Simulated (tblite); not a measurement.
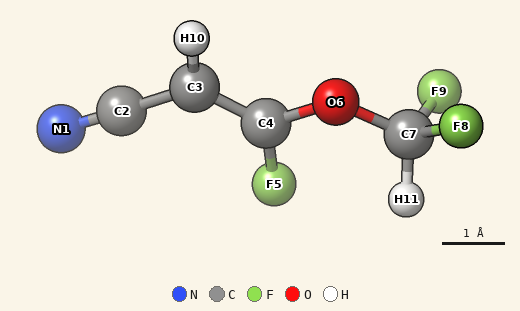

Fig. 1: The input geometry (ball-and-stick view, seen at a tilt; atoms are numbered from 1 in the order of the input).

# Molecular dynamics of C$_{4}$H$_{2}$F$_{3}$NO

System: C$_{4}$H$_{2}$F$_{3}$NO.
Method: GFN2-xTB Langevin dynamics, gas phase (tblite 0.8.0).

## Output
```
t/fs     T/K      E/eV
    0.0   175.5   -835.61163
   25.0    76.2   -835.41432
   50.0   155.0   -835.49502
   75.0   142.0   -835.48176
  100.0   124.3   -835.39812
  125.0   146.7   -835.47004
  150.0   196.5   -835.49783
  175.0   196.0   -835.49154
  200.0   207.1   -835.47261
  225.0   159.5   -835.42844
  250.0   208.2   -835.46500
  275.0   182.7   -835.42429
  300.0   174.7   -835.35501
  325.0   219.7   -835.44887
  350.0   278.0   -835.48678
  375.0   193.0   -835.31078
  400.0   225.9   -835.25472
  425.0   191.9   -835.32900
  450.0   129.9   -835.33168
  475.0   218.7   -835.45474
  500.0   197.1   -835.35214
  525.0   146.6   -835.42895
  550.0   141.5   -835.48381
  575.0    77.9   -835.35777
  600.0   113.1   -835.44583
  625.0   138.5   -835.38562
  650.0   191.0   -835.50276
  675.0   198.1   -835.47918
  700.0   156.2   -835.40181
  725.0   114.0   -835.46210
  750.0   157.3   -835.47594
  775.0   182.5   -835.51344
  800.0   211.1   -835.49266
  825.0   176.7   -835.50752
  850.0   241.6   -835.49450
  875.0   247.4   -835.48504
  900.0   116.0   -835.41250
  925.0   121.6   -835.46784
  950.0   130.9   -835.42578
  975.0   167.5   -835.42264
 1000.0   197.9   -835.41392
```

## Trajectory as extended XYZ (Å, eV, eV/Å), 19 of the 41 frames kept, from step=0 to step=40
```
11
Properties=species:S:1:pos:R:3:forces:R:3 step=0 time_fs=0.0 energy=-835.61163 temperature=175.5
N     3.3843    1.0672    1.7185    0.0027   0.0016   0.0013
C     2.4905    0.4239    1.4047   -0.0031  -0.0020  -0.0036
C     1.4099   -0.3960    1.0313   -0.0033  -0.0002   0.0019
C     0.2839    0.0891    0.5103   -0.0022   0.0002  -0.0018
F     0.0937    1.3918    0.2920    0.0010   0.0012   0.0018
O    -0.7629   -0.6951    0.1781    0.0016  -0.0035   0.0028
C    -1.8335   -0.1603   -0.4930    0.0053   0.0019   0.0047
F    -2.8657   -0.9807   -0.3001    0.0011  -0.0009  -0.0036
F    -1.5904   -0.1368   -1.8172   -0.0025  -0.0029  -0.0021
H     1.5102   -1.4588    1.1833    0.0009   0.0006  -0.0012
H    -2.1148    0.8584   -0.1748   -0.0015   0.0040  -0.0003
11
Properties=species:S:1:pos:R:3:forces:R:3 step=2 time_fs=50.0 energy=-835.49502 temperature=155.0
N     3.4027    0.9085    1.7662    0.9708   0.6218   0.3714
C     2.4501    0.3654    1.4737   -1.7732  -0.9460  -0.7173
C     1.3031   -0.4011    1.0757    1.0669   0.8903   0.4404
C     0.2135    0.1088    0.5126    0.3916   0.3768   0.2839
F     0.0549    1.4201    0.3168   -0.0708  -0.0029  -0.1200
O    -0.8064   -0.6607    0.1403   -0.4619  -0.9951   0.1235
C    -1.9235   -0.1851   -0.4664   -0.4215   0.0481  -0.4858
F    -2.9362   -1.0764   -0.3318    0.6294   0.6116   0.5022
F    -1.7252   -0.1556   -1.8012    0.0827   0.3584  -0.0928
H     1.4076   -1.4384    1.2851   -0.1573  -0.5546  -0.0831
H    -2.2026    0.8344   -0.1087   -0.2568  -0.4083  -0.2224
11
Properties=species:S:1:pos:R:3:forces:R:3 step=4 time_fs=100.0 energy=-835.39812 temperature=124.3
N     3.3834    0.6496    1.8787   -1.5742  -0.5506  -0.7835
C     2.3888    0.2056    1.4783    1.0153   0.1542   0.8203
C     1.1991   -0.4738    1.1192    0.4573   0.3249  -0.1932
C     0.1606    0.0526    0.4674    0.2468   0.2766   0.6269
F    -0.0558    1.3374    0.2166    0.3510   0.3338  -0.1219
O    -0.8616   -0.7269    0.1530   -1.5942  -0.3075  -0.3136
C    -2.0440   -0.2037   -0.4291    2.4534   0.1026  -0.5347
F    -2.9010   -1.1650   -0.3769   -1.1232  -0.7077   0.0885
F    -1.7310    0.0008   -1.7488   -0.5384   0.2553   0.5549
H     1.1077   -1.5385    1.3070    0.3378   0.1634   0.0226
H    -2.4010    0.7268    0.0394   -0.0316  -0.0450  -0.1664
11
Properties=species:S:1:pos:R:3:forces:R:3 step=7 time_fs=175.0 energy=-835.49154 temperature=196.0
N     3.3456    0.4196    1.7806    0.5959   0.2329   0.1090
C     2.3760   -0.0797    1.4437    0.0897   0.3773   0.1111
C     1.1791   -0.6944    1.1235   -0.8272  -0.9163  -0.6759
C     0.1304   -0.1195    0.5196   -0.0561  -0.3686   0.9178
F     0.0921    1.1812    0.2634   -0.2172   0.0722  -0.2480
O    -1.0476   -0.7978    0.3681    1.0639   0.0520  -0.2234
C    -2.0220   -0.2536   -0.3863   -1.1876   0.4315  -0.4183
F    -3.0063   -1.1603   -0.4853    0.1003  -0.0175   0.2414
F    -1.6749    0.0057   -1.6666    0.3886  -0.0132   0.2401
H     1.1426   -1.7697    1.2892   -0.0846   0.2257   0.0591
H    -2.4597    0.6769    0.0416    0.1342  -0.0760  -0.1128
11
Properties=species:S:1:pos:R:3:forces:R:3 step=9 time_fs=225.0 energy=-835.42844 temperature=159.5
N     3.3424    0.3447    1.5471   -0.0529   0.0914  -0.3642
C     2.3554   -0.1501    1.2409   -0.1106  -0.5195   0.8336
C     1.1394   -0.8687    1.1100    0.7289  -0.3417  -0.6272
C     0.0697   -0.2584    0.6340   -1.3325   0.0599   0.3448
F     0.0729    1.0655    0.4507   -0.3251  -0.1072  -0.2123
O    -1.1657   -0.8662    0.5028    0.8786   1.1009  -0.4882
C    -2.0404   -0.2332   -0.3741    0.5798   0.2337   0.2681
F    -3.1002   -1.0156   -0.4288   -0.2069  -0.2079  -0.5039
F    -1.4443   -0.1144   -1.6055   -0.6911  -0.2303   0.7186
H     1.1283   -1.9469    1.2055    0.1577   0.1832   0.1935
H    -2.3895    0.7776   -0.0475    0.3742  -0.2626  -0.1629
11
Properties=species:S:1:pos:R:3:forces:R:3 step=11 time_fs=275.0 energy=-835.42429 temperature=182.7
N     3.4168    0.2329    1.2339   -0.2525  -0.2688   0.3083
C     2.4076   -0.3127    1.2843    0.1538   0.4588  -0.3771
C     1.1574   -0.9435    1.1388   -0.0944   0.1667  -0.5907
C     0.0616   -0.2970    0.7041    1.4529   0.0609   1.0646
F    -0.0375    1.0290    0.6180    0.3664   0.2715  -0.0588
O    -1.0913   -0.9086    0.5276   -0.9764  -1.0847  -0.4132
C    -1.9687   -0.2958   -0.2991   -1.1531   0.9371  -0.7730
F    -3.0956   -0.9982   -0.3980    0.1241  -0.5888   0.1477
F    -1.4999   -0.1766   -1.5761    0.1027  -0.1399   0.5370
H     1.1691   -2.0250    1.1350   -0.1518   0.0900   0.1743
H    -2.3118    0.7077    0.0319    0.4282   0.0971  -0.0192
11
Properties=species:S:1:pos:R:3:forces:R:3 step=13 time_fs=325.0 energy=-835.44887 temperature=219.7
N     3.5408    0.0079    1.3913   -1.5362  -0.5888   0.0475
C     2.4739   -0.4309    1.2857    1.5637   0.6974  -0.1510
C     1.2337   -1.0236    1.0028    0.7477   0.1391   0.3820
C     0.1054   -0.3917    0.7791   -0.4275   1.2079  -0.3121
F     0.0588    0.9532    0.7833   -0.2792  -0.0981   0.0070
O    -1.0504   -1.0015    0.4864   -0.9342   0.5264  -0.4657
C    -1.9962   -0.2727   -0.2531   -0.3547  -1.9373  -0.2281
F    -3.1120   -1.0456   -0.3568    0.6207   0.2789   0.5047
F    -1.6016   -0.1309   -1.5154    0.4775   0.2557  -0.2666
H     1.1908   -2.0682    0.9623    0.1577  -1.3361  -0.0060
H    -2.2912    0.6753    0.1479   -0.0355   0.8550   0.4883
11
Properties=species:S:1:pos:R:3:forces:R:3 step=16 time_fs=400.0 energy=-835.25472 temperature=225.9
N     3.4975   -0.0165    1.5841    0.6574   0.3450   0.1049
C     2.5514   -0.5306    1.2110    0.0000   0.1589   0.3401
C     1.3917   -1.2136    0.8532    1.3709  -0.8592  -0.6867
C     0.2412   -0.6277    0.7077   -1.6035   1.2434   0.6471
F     0.1069    0.6736    1.0190    0.0659   0.3087  -0.0070
O    -0.9460   -1.2129    0.5198   -0.2502  -0.7838  -1.5941
C    -1.9084   -0.4631   -0.1351   -1.1358   0.6124   0.9050
F    -3.0951   -1.1255   -0.0865    1.0817   0.0374  -0.4044
F    -1.6765   -0.0698   -1.4178    0.1990  -0.9009   0.8594
H     1.5739   -2.1927    0.4822   -0.1573  -0.7787   0.0664
H    -2.0610    0.4353    0.4781   -0.2283   0.6168  -0.2307
11
Properties=species:S:1:pos:R:3:forces:R:3 step=18 time_fs=450.0 energy=-835.33168 temperature=129.9
N     3.5656   -0.0247    1.5556   -0.2838  -0.1149   0.0884
C     2.6145   -0.6007    1.2710    0.6873  -0.1903  -0.2186
C     1.4987   -1.3210    0.8188   -1.3837   0.4554  -0.5133
C     0.3091   -0.6588    0.7743    0.6493  -1.3092   0.3158
F     0.1719    0.6112    1.2264   -0.1921  -0.9549  -0.4340
O    -0.8222   -1.3541    0.4290   -0.8068   2.1587  -0.7883
C    -1.8870   -0.5296   -0.0912    0.9244  -0.4383   0.0698
F    -3.0220   -1.2243   -0.0313    0.6005   0.2149  -0.2098
F    -1.6432   -0.1802   -1.4097   -0.2230  -0.5836   1.4029
H     1.5560   -2.3402    0.3794    0.1093   0.9720   0.6099
H    -1.9827    0.4019    0.5091   -0.0813  -0.2097  -0.3227
11
Properties=species:S:1:pos:R:3:forces:R:3 step=20 time_fs=500.0 energy=-835.35214 temperature=197.1
N     3.7191   -0.1107    1.5828   -2.0894  -0.8687  -0.4289
C     2.7045   -0.6021    1.2965    1.5918   0.5452   0.1557
C     1.5674   -1.3192    0.8191    0.9041   0.7535   0.5812
C     0.3732   -0.7691    0.7228   -0.6498   0.9286   0.4801
F     0.1602    0.4784    1.1683    0.3486   0.4346  -0.0124
O    -0.7753   -1.3266    0.3334    0.3399  -1.8936  -0.4366
C    -1.7946   -0.5923   -0.1582   -0.5396   1.3108   0.8374
F    -2.9403   -1.2988   -0.0515    0.7754   0.4540  -0.0927
F    -1.6253   -0.2295   -1.4260    0.0811  -0.5453  -1.0331
H     1.7617   -2.3256    0.5875    0.0364  -0.9367  -0.4398
H    -1.8250    0.3939    0.3536   -0.7985  -0.1823   0.3890
11
Properties=species:S:1:pos:R:3:forces:R:3 step=22 time_fs=550.0 energy=-835.48381 temperature=141.5
N     3.6806   -0.2904    1.6485    0.2363  -0.0440   0.2011
C     2.7370   -0.8338    1.2976    0.2323   0.2572  -0.2023
C     1.5757   -1.3990    0.7716   -0.5797  -0.7868   0.0784
C     0.4223   -0.7312    0.7694   -0.0801   0.2867   0.0795
F     0.2924    0.5190    1.2234    0.1261   0.1415  -0.0704
O    -0.7289   -1.2713    0.3659   -1.3348  -0.0531  -0.2949
C    -1.7905   -0.5050   -0.1598    0.9964  -0.1170  -0.2053
F    -2.8941   -1.2578   -0.1258    0.5978   0.4421   0.0369
F    -1.4819   -0.2438   -1.4545   -0.2970  -0.2480  -0.0139
H     1.5457   -2.4511    0.4657    0.2260   0.5755   0.0156
H    -1.9388    0.5022    0.2829   -0.1234  -0.4541   0.3752
11
Properties=species:S:1:pos:R:3:forces:R:3 step=24 time_fs=600.0 energy=-835.44583 temperature=113.1
N     3.7949   -0.4250    1.7083   -0.7603  -0.4222  -0.3390
C     2.8179   -0.8338    1.2548    0.5608   0.4874   0.0270
C     1.6149   -1.2929    0.6670    0.5408  -0.7333   0.9264
C     0.4562   -0.6626    0.8354   -0.0265   0.1323  -0.9437
F     0.3418    0.5967    1.2355   -0.1239   0.0950   0.1987
O    -0.6756   -1.2331    0.3752   -0.1393  -0.3757   0.5067
C    -1.7317   -0.5286   -0.0869    0.2032   1.3515  -0.7654
F    -2.7870   -1.3032   -0.0874   -0.5656  -0.5088   0.1190
F    -1.5008   -0.1893   -1.3946    0.0186  -0.1890  -0.0505
H     1.5876   -2.3416    0.3557    0.0725   0.5193  -0.1014
H    -1.9843    0.4524    0.3743    0.2197  -0.3567   0.4221
11
Properties=species:S:1:pos:R:3:forces:R:3 step=27 time_fs=675.0 energy=-835.47918 temperature=198.1
N     3.7074   -0.2190    1.8361    1.6380   0.6270   0.8370
C     2.7955   -0.6963    1.3678   -1.6610  -0.1669  -0.8208
C     1.6381   -1.2083    0.7627    0.0122  -0.6224  -0.2034
C     0.4654   -0.6034    0.6355   -0.2632   0.3060   0.5367
F     0.2559    0.6249    1.1030    0.0176   0.5090   0.0160
O    -0.6667   -1.1952    0.2129    0.5346  -0.1297  -0.4399
C    -1.7299   -0.4738   -0.2592   -0.3736  -0.3894   0.7782
F    -2.7901   -1.2152    0.0820   -0.4770  -0.2812  -0.3772
F    -1.6990   -0.3518   -1.5846    0.0511  -0.0531  -0.1977
H     1.7077   -2.2095    0.3871    0.0757  -0.3447  -0.1389
H    -1.9273    0.4945    0.2050    0.4455   0.5456   0.0099
11
Properties=species:S:1:pos:R:3:forces:R:3 step=29 time_fs=725.0 energy=-835.46210 temperature=114.0
N     3.6693   -0.0446    1.8160   -0.1520  -0.0179   0.0874
C     2.6979   -0.5394    1.4642   -0.0687  -0.1877  -0.2954
C     1.5651   -1.1924    0.9213    0.7038  -0.4801   0.6272
C     0.4093   -0.5914    0.7054    0.0757  -0.3750  -0.4058
F     0.2131    0.6818    0.9321   -0.1493   1.1053   0.2091
O    -0.6264   -1.2381    0.1477   -0.3102  -0.0726  -0.2133
C    -1.6702   -0.5278   -0.3678   -1.2129   0.0233   1.0597
F    -2.8219   -1.0595    0.1215    0.0173  -0.3454   0.0774
F    -1.7635   -0.7047   -1.6777    0.3291   0.3332  -0.3338
H     1.6081   -2.2645    0.7718    0.2036   0.1623  -0.1099
H    -1.7638    0.5301   -0.0231    0.5636  -0.1455  -0.7026
11
Properties=species:S:1:pos:R:3:forces:R:3 step=31 time_fs=775.0 energy=-835.51344 temperature=182.5
N     3.5073    0.0979    1.8565   -0.3806  -0.2762  -0.2062
C     2.5921   -0.4623    1.4467   -0.0662   0.0238   0.1216
C     1.4621   -1.1689    0.9440    0.8811  -0.1311   0.2437
C     0.3742   -0.5022    0.5552   -0.0126  -0.9284   0.2470
F     0.2615    0.8052    0.7471   -0.2750   0.1649  -0.3140
O    -0.7039   -1.1600    0.0514    0.7112   0.3070   0.5941
C    -1.7347   -0.5016   -0.5308   -0.3420  -0.4090   0.3643
F    -2.8766   -0.8932    0.0734    0.0289   0.0345  -0.1502
F    -1.7846   -0.9279   -1.7874   -0.3506   0.0666  -0.6526
H     1.5904   -2.2591    0.8961   -0.3298   0.6991  -0.1902
H    -1.7049    0.5852   -0.4963    0.1357   0.4488  -0.0575
11
Properties=species:S:1:pos:R:3:forces:R:3 step=33 time_fs=825.0 energy=-835.50752 temperature=176.7
N     3.4577    0.0733    1.9408   -0.3047  -0.3012  -0.3828
C     2.5831   -0.4502    1.4100   -0.1560   0.2367   0.3729
C     1.4549   -1.0876    0.8423    0.1332   0.5226   0.0754
C     0.3474   -0.4518    0.4591    0.5248   0.2598  -0.1518
F     0.2597    0.8704    0.5522   -0.3162   0.3828  -0.0340
O    -0.6981   -1.0720   -0.1010   -0.5474  -0.1481  -0.2441
C    -1.7516   -0.4267   -0.7288    0.7666   0.6136  -0.4652
F    -2.8732   -0.7241   -0.0774   -0.0311   0.1866  -0.1055
F    -1.8668   -0.9352   -1.9868    0.0270   0.1725   0.6679
H     1.4766   -2.1361    0.7250    0.1617  -0.8660  -0.0486
H    -1.6131    0.7039   -0.8462   -0.2579  -1.0593   0.3158
11
Properties=species:S:1:pos:R:3:forces:R:3 step=36 time_fs=900.0 energy=-835.41250 temperature=116.0
N     3.3006    0.0319    1.8752    0.0726  -0.0005   0.0202
C     2.4267   -0.5111    1.3712    0.9781   0.5501   0.6303
C     1.3642   -1.1668    0.7851   -0.2953   0.1966  -0.4213
C     0.4097   -0.4801    0.1847   -1.3891  -0.6107  -0.9214
F     0.3817    0.8176    0.0796    0.1682   1.3686   0.2571
O    -0.6364   -1.0568   -0.4844    0.8156  -1.0849   0.6577
C    -1.7783   -0.4061   -0.8272    0.8337   1.1846   0.4578
F    -2.7360   -0.5907    0.1115    0.0708  -0.2733  -0.6245
F    -2.1119   -0.8633   -2.0150   -0.8869  -0.4843  -0.3003
H     1.3810   -2.2124    0.7189   -0.0973  -1.1318   0.1455
H    -1.6046    0.6778   -0.9327   -0.2703   0.2856   0.0989
11
Properties=species:S:1:pos:R:3:forces:R:3 step=38 time_fs=950.0 energy=-835.42578 temperature=130.9
N     3.1991    0.1158    1.9954   -0.2286  -0.2751  -0.0334
C     2.3324   -0.4872    1.5457    0.1812   0.2465   0.0134
C     1.2609   -1.1749    0.9388   -0.3494   1.4868  -0.7003
C     0.3785   -0.4947    0.1730    0.3238  -0.2907   0.0352
F     0.4196    0.8485   -0.0515    0.2165  -1.0359   0.4537
O    -0.5997   -1.1383   -0.5178   -0.7623   0.5137   0.0811
C    -1.7173   -0.3807   -0.8734   -0.3063  -0.2809   0.4026
F    -2.6912   -0.4036    0.1196    0.9815  -0.2626  -0.8836
F    -2.2904   -0.8987   -1.9841    0.6272   0.4599   0.9867
H     1.2142   -2.2323    1.0143   -0.1638  -0.4904   0.1117
H    -1.4149    0.6765   -0.9814   -0.5197  -0.0712  -0.4671
11
Properties=species:S:1:pos:R:3:forces:R:3 step=40 time_fs=1000.0 energy=-835.41392 temperature=197.9
N     3.1728    0.0847    1.9262    0.7934   0.5336   0.4164
C     2.1769   -0.3856    1.6456   -0.7607  -0.8001  -0.1952
C     1.0325   -1.0711    1.1674    1.4491  -0.9858   1.7301
C     0.3010   -0.4877    0.2741   -0.6208   1.5256  -1.3860
F     0.5030    0.8059   -0.0400    0.0372   0.2363  -0.0500
O    -0.5848   -1.0689   -0.5085   -0.9881  -1.2115  -0.5041
C    -1.7011   -0.3709   -0.9257    0.6805   0.3920   0.1630
F    -2.5512   -0.2478    0.0960   -0.4983  -0.1204   0.2439
F    -2.2946   -1.0371   -1.9022    0.0507  -0.0275   0.0735
H     0.8519   -2.0908    1.4807    0.1202   0.1401  -0.0580
H    -1.4053    0.6389   -1.2321   -0.2632   0.3176  -0.4336
```

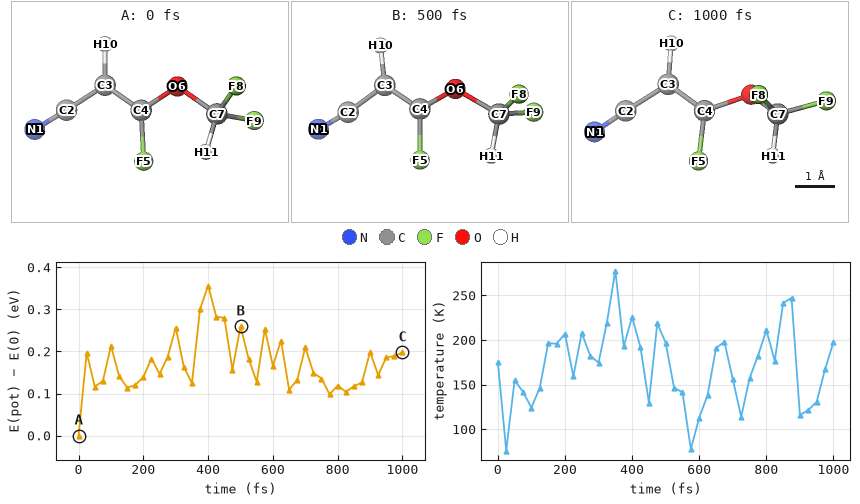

Fig. 2: Frames of the molecular dynamics (ball-and-stick, seen at a tilt) above the curves, on which the letters mark them. The trajectory kept here has 41 frames over 1000 fs. The temperature starts at 176 K, ranges from 76 to 278 K and averages 163 K over the second half. The potential energy ends 0.198 eV above its first value. After an unweighted best fit of the last frame on the first, the root-mean-square displacement is 0.50 Å, and F8 has moved furthest (0.91 Å).

This output came from the following input.

## The input
```
{"job": {"kind": "md", "xc": "GFN2-xTB", "basis": "xTB", "temperature": 200, "steps": 2000, "every": 50}, "charge": 0, "multiplicity": 1}
N      3.384270     1.067181     1.718466
C      2.490461     0.423915     1.404682
C      1.409947    -0.396043     1.031318
C      0.283943     0.089125     0.510292
F      0.093748     1.391803     0.291954
O     -0.762901    -0.695058     0.178083
C     -1.833470    -0.160348    -0.493020
F     -2.865683    -0.980667    -0.300130
F     -1.590366    -0.136830    -1.817235
H      1.510234    -1.458775     1.183288
H     -2.114758     0.858367    -0.174773
```

The first line tells a small driver script what to run in tblite; the rest is the geometry in Å.

Command:
```bash
OMP_NUM_THREADS=1 python <driver script> task.json out
```

## Summary

- outcome: finished
- mean temperature over the second half: 163 K
- trajectory: 41 frames kept, 1000 fs
- hardware: 1 CPU thread, shared host
- wall time: 31 s
- peak memory: 0.18 GiB

Hardware: one thread of Intel Xeon at 2.5 GHz. The machine was shared with other jobs.
